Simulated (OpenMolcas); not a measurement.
# Single-point calculation, with input and output: C3H11NV (part 1 of 2)

System: C3H11NV (V(NH2)Me3), multiplicity 2, SMILES [CH3][V]([CH3])([CH3])[NH2].
Method: CASPT2/ANO-RCC-VDZ, DKH2 (OpenMolcas 26.06).

The geometry comes from this level: GFN2-xTB.

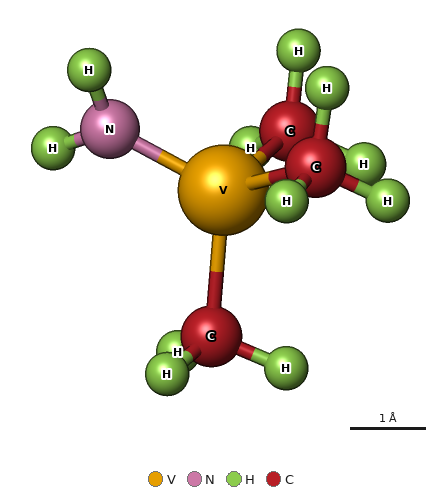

*The structure (ball-and-stick view, seen at a tilt). Sticks mark near contacts.*

Bond lengths as drawn: C–H 1.09 to 1.10 Å, C–V 2.00 to 2.02 Å, H–N 1.02 Å and N–V 1.74 Å.

**Key numbers**

- outcome: converged
- total energy: −1123.252054 hartree
- CASSCF energy: −1122.551278 hartree
- basis functions: 85
- hardware: 1 thread of Arm Neoverse V1, 24 GiB of memory available, shared host
- wall time: 9.3 s
- peak memory: 0.16 GiB

**Input file**
```
&GATEWAY
  BasisSet
  V.ANO-RCC-VDZ....
  V1 0.085980 -0.083050 0.242360 angstrom
  End of Basis
  BasisSet
  N.ANO-RCC-VDZ....
  N2 -0.083820 0.071810 1.966750 angstrom
  End of Basis
  BasisSet
  H.ANO-RCC-VDZ....
  H3 -0.934630 -0.168590 2.474990 angstrom
  H4 0.620920 0.405780 2.623750 angstrom
  H6 1.824170 0.063650 -1.665030 angstrom
  H7 2.491890 -0.900040 -0.328100 angstrom
  H8 2.481830 0.871820 -0.227910 angstrom
  H10 -0.822590 1.580690 -1.479990 angstrom
  H11 -0.437640 2.494880 -0.006120 angstrom
  H12 -1.948260 1.570870 -0.108490 angstrom
  H14 -2.008060 -1.589060 -0.304580 angstrom
  H15 -0.561700 -2.600350 -0.118230 angstrom
  H16 -0.798550 -1.645480 -1.600080 angstrom
  End of Basis
  BasisSet
  C.ANO-RCC-VDZ....
  C5 1.915180 0.000460 -0.572980 angstrom
  C9 -0.889950 1.573250 -0.385200 angstrom
  C13 -0.934770 -1.646630 -0.511150 angstrom
  End of Basis
  RICD

&SEWARD
  Relativistic
  R02E00

&RASSCF
  FileOrb
  $CurrDir/step2.RasOrb
  Spin
  2
  Nactel
  1 0 0
  Inactive
  29
  Ras2
  5
  OrbListing
  Nothing

&CASPT2
  IPEA
  0
  Imaginary
  0.3
```

Command:
```bash
export MOLCAS_MEM=1860
pymolcas step7.inp > step7.log
```

**What the program printed**
```
--- Start Module: gateway ---

                                              &GATEWAY

                       available to each process: 1.9 GB of memory, 1 thread

++    Symmetry information:
      ---------------------

                    Character Table for C1

                             E
                    a        1  x, y, xy, Rz, z, xz, Ry, yz, Rx, I
--

++    Basis set information:
      ----------------------

      Basis set label: V.ANO-RCC...5S4P2D.

      Electronic valence basis set:
      ------------------
      Associated Effective Charge  23.000000 au
      Associated Actual Charge     23.000000 au
      Nuclear Model: Point charge

      Shell  nPrim  nBasis  Cartesian Spherical Contaminant
         s      21       5        X
         p      15       4        X
         d      10       2                 X

      Basis set label: N.ANO-RCC...3S2P.

      Electronic valence basis set:
      ------------------
      Associated Effective Charge   7.000000 au
      Associated Actual Charge      7.000000 au
      Nuclear Model: Point charge

      Shell  nPrim  nBasis  Cartesian Spherical Contaminant
         s      14       3        X
         p       9       2        X

      Basis set label: H.ANO-RCC...2S.

      Electronic valence basis set:
      ------------------
      Associated Effective Charge   1.000000 au
      Associated Actual Charge      1.000000 au
      Nuclear Model: Point charge

      Shell  nPrim  nBasis  Cartesian Spherical Contaminant
         s       8       2        X

      Basis set label: C.ANO-RCC...3S2P.

      Electronic valence basis set:
      ------------------
      Associated Effective Charge   6.000000 au
      Associated Actual Charge      6.000000 au
      Nuclear Model: Point charge

      Shell  nPrim  nBasis  Cartesian Spherical Contaminant
         s      14       3        X
         p       9       2        X
--

++    Molecular structure info:
      -------------------------

                    ************************************************
                    **** Cartesian Coordinates / bohr, angstrom ****
                    ************************************************

     Center  Label                x              y              z                     x              y              z
        1      V1               0.162479      -0.156942       0.457994              0.085980      -0.083050       0.242360
        2      N2              -0.158397       0.135701       3.716619             -0.083820       0.071810       1.966750
        3      H3              -1.766195      -0.318589       4.677053             -0.934630      -0.168590       2.474990
        4      H4               1.173369       0.766813       4.958169              0.620920       0.405780       2.623750
        5      H6               3.447182       0.120281      -3.146451              1.824170       0.063650      -1.665030
        6      H7               4.708990      -1.700829      -0.620019              2.491890      -0.900040      -0.328100
        7      H8               4.689979       1.647501      -0.430687              2.481830       0.871820      -0.227910
        8      H10             -1.554470       2.987071      -2.796776             -0.822590       1.580690      -1.479990
        9      H11             -0.827020       4.714640      -0.011565             -0.437640       2.494880      -0.006120
       10      H12             -3.681678       2.968514      -0.205016             -1.948260       1.570870      -0.108490
       11      H14             -3.794683      -3.002888      -0.575573             -2.008060      -1.589060      -0.304580
       12      H15             -1.061459      -4.913949      -0.223422             -0.561700      -2.600350      -0.118230
       13      H16             -1.509041      -3.109507      -3.023713             -0.798550      -1.645480      -1.600080
       14      C5               3.619166       0.000869      -1.082775              1.915180       0.000460      -0.572980
       15      C9              -1.681762       2.973012      -0.727923             -0.889950       1.573250      -0.385200
       16      C13             -1.766459      -3.111680      -0.965934             -0.934770      -1.646630      -0.511150

                    *************************************************
                    **** InterNuclear Distances / bohr, angstrom ****
                    *************************************************

     Atom centers         bohr        angstrom
    4 H4        2 N2      1.927005        1.019727
    3 H3        2 N2      1.927129        1.019793
   15 C9       10 H12     2.067151        1.093889
   15 C9        9 H11     2.068096        1.094389
   16 C13      11 H14     2.068311        1.094503
   14 C5        7 H8      2.069603        1.095187
   15 C9        8 H10     2.072806        1.096882
   16 C13      12 H15
   14 C5        6 H7      2.073074        1.097024
   16 C13      13 H16     2.073819        1.097418
   14 C5        5 H6      2.074269        1.097656
    4 H4        3 H3      3.146134        1.664862
    2 N2        1 V1      3.287436        1.739636
   13 H16      11 H14     3.350958        1.773251
   10 H12       9 H11     3.351933        1.773766
   10 H12       8 H10     3.352995        1.774329
   12 H15      11 H14     3.353607        1.774652
    7 H8        6 H7      3.353733        1.774719
    7 H8        5 H6      3.354447        1.775097
    9 H11       8 H10     3.357242        1.776576
    6 H7        5 H6      3.360276        1.778182
   13 H16      12 H15     3.361245        1.778694
   14 C5        1 V1      3.787817        2.004427
   16 C13       1 V1      3.805108        2.013576
   15 C9        1 V1      3.821548        2.022276
    3 H3        1 V1      4.641807        2.456338
    4 H4        1 V1      4.703913        2.489203
    8 H10       1 V1      4.840068        2.561254
   13 H16       1 V1      4.861471        2.572580
    5 H6        1 V1      4.884480        2.584756
    6 H7        1 V1      4.921023        2.604093
    7 H8        1 V1      4.954193        2.621646
   12 H15       1 V1      4.958979        2.624179
   11 H14       1 V1      4.982650        2.636705
    9 H11       1 V1      4.993185        2.642280
   10 H12       1 V1      4.998559        2.645124
   15 C9        2 N2      5.488617        2.904451
--

            Nuclear Potential Energy            321.45167727 au

--- Stop Module: gateway /rc=_RC_ALL_IS_WELL_ ---
--- Module gateway spent 1 second ---

--- Start Module: seward ---

                                              &SEWARD

                       available to each process: 1.9 GB of memory, 1 thread

               SEWARD will generate:
                  Multipole Moment integrals up to order  2
                  Kinetic Energy integrals
                  Nuclear Attraction integrals (point charge)
                  One-Electron Hamiltonian integrals
                  Velocity integrals
                  Relativistic Douglas-Kroll-Hess integrals:
                    - Parametrization         : EXP
                    - DKH order of Hamiltonian: 2
                    - DKH order of Properties : 0
                         - multipole moment operators
                         - electric potential operators
                         - contact operators
                  Orbital angular momentum around (  0.0708  -0.0677   0.3628 )
                  Velocity quadrupole around (  0.0708  -0.0677   0.3628 )
                  Atomic mean-field integrals
                  RI decomposed two-electron repulsion integrals stored Cholesky style
                   - acCD auxiliary basis
                   - CD Threshold:   1.00E-04

                   Integrals are discarded if absolute value <: 1.00E-14
                   Integral cutoff threshold is set to       <: 1.00E-16

            Nuclear Potential Energy            321.45167727 au

      Basis set specifications :
      Symmetry species         a
      Basis functions           85

--- Stop Module: seward /rc=_RC_ALL_IS_WELL_ ---
--- Module seward spent 2 seconds ---

--- Start Module: rasscf ---

                                              &RASSCF

                       available to each process: 1.9 GB of memory, 1 thread

      Header of the ONEINT file:
      --------------------------

      OrdInt status: non-squared

      Cartesian coordinates in angstrom:
      -----------------------------------------------------
      No.  Label        X            Y            Z
      -----------------------------------------------------
       1   V1         0.08598000  -0.08305000   0.24236000
       2   N2        -0.08382000   0.07181000   1.96675000
       3   H3        -0.93463000  -0.16859000   2.47499000
       4   H4         0.62092000   0.40578000   2.62375000
       5   H6         1.82417000   0.06365000  -1.66503000
       6   H7         2.49189000  -0.90004000  -0.32810000
       7   H8         2.48183000   0.87182000  -0.22791000
       8   H10       -0.82259000   1.58069000  -1.47999000
       9   H11       -0.43764000   2.49488000  -0.00612000
      10   H12       -1.94826000   1.57087000  -0.10849000
      11   H14       -2.00806000  -1.58906000  -0.30458000
      12   H15       -0.56170000  -2.60035000  -0.11823000
      13   H16       -0.79855000  -1.64548000  -1.60008000
      14   C5         1.91518000   0.00046000  -0.57298000
      15   C9        -0.88995000   1.57325000  -0.38520000
      16   C13       -0.93477000  -1.64663000  -0.51115000
      -----------------------------------------------------
      Nuclear repulsion energy =  321.45167727

++    Wave function specifications:
      -----------------------------

      Number of closed shell electrons          58
      Number of electrons in active shells       1
      Max number of holes in RAS1 space          0
      Max nr of electrons in RAS3 space          0
      Number of inactive orbitals               29
      Number of active orbitals                  5
      Number of secondary orbitals              51
      Spin quantum number                      0.5
      State symmetry                             1
--

++    Orbital specifications:
      -----------------------

      Symmetry species                           1
                                                 a
      Frozen orbitals                            0
      Inactive orbitals                         29
      Active orbitals                            5
      RAS1 orbitals                              0
      RAS2 orbitals                              5
      RAS3 orbitals                              0
      Secondary orbitals                        51
      Deleted orbitals                           0
      Number of basis functions                 85
--

++    CI expansion specifications:
      ----------------------------

      Number of CSFs                             5
      Number of determinants                     5
      Number of root(s) required                 1
      Root chosen for geometry opt.              1
      CI root used                               1

      highest root included in the CI            1
      max. size of the explicit Hamiltonian      5
--

++    Optimization specifications:
      ----------------------------

      RASSCF algorithm: LK RI/DF
      Maximum number of macro iterations       200
      Maximum number of SX iterations          100
      Threshold for RASSCF energy            1.000E-08
      Threshold for max MO rotation          1.000E-01
      Threshold for max BLB element          1.000E-04
      Level shift parameter                  5.000E-01
      Make Quasi-Newton update
--

      The MO-coefficients are taken from the file:
      step2.RasOrb
      Title: RASSCF average (pseudo-natural) orbitals

      Total molecular charge    0.00

      ************************************************************************************************************************
      *                                            Wave function control section                                             *
      ************************************************************************************************************************

                                         RASSCF iterations: Energy and convergence statistics
                                         ----------------------------------------------------
```
